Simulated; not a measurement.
# Electronic density of states of liquid pyrrole at 320 K

Liquid pyrrole at 320 K. The cell, 80 atoms, is a snapshot of molecular dynamics with a classical force field. Computed with PBE (a plane-wave cutoff of 420 eV and the Γ point alone). The curves show what each element contributes.

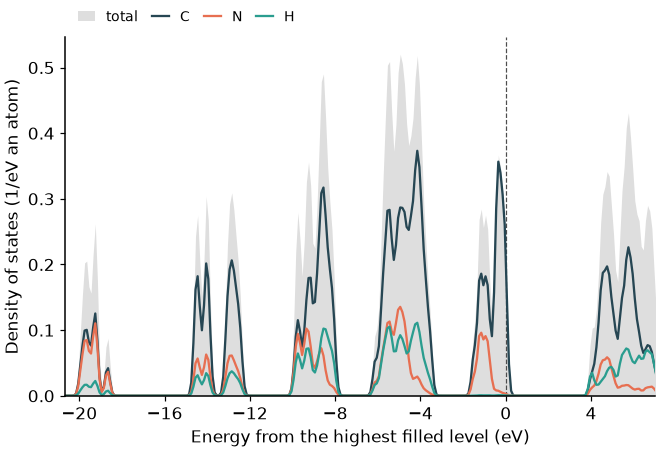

The gap between the highest filled and the lowest empty level is 4.0 eV. Only the Γ point was run; other k-points may narrow this a little. The uppermost 1.5 eV of filled states are mostly C p (about 80 %), then N p (15 %). In the first eV above the gap, C p has the largest share (about 50 %). Above the gap the curves fall short of the total, since atomic orbitals describe the empty states only in part. Gaps from PBE are as a rule too small. This cell is one sample of the disorder; single levels at the edges of the gap, and with them its width, differ from sample to sample.

The run (SCF and DOS, PBE+D3(BJ), H5C4N, 80 atoms, k-mesh 1×1×1, cutoff 420 eV) took 4.3 s on 4 threads of Intel Xeon 6975P-C (Granite Rapids), shared host.
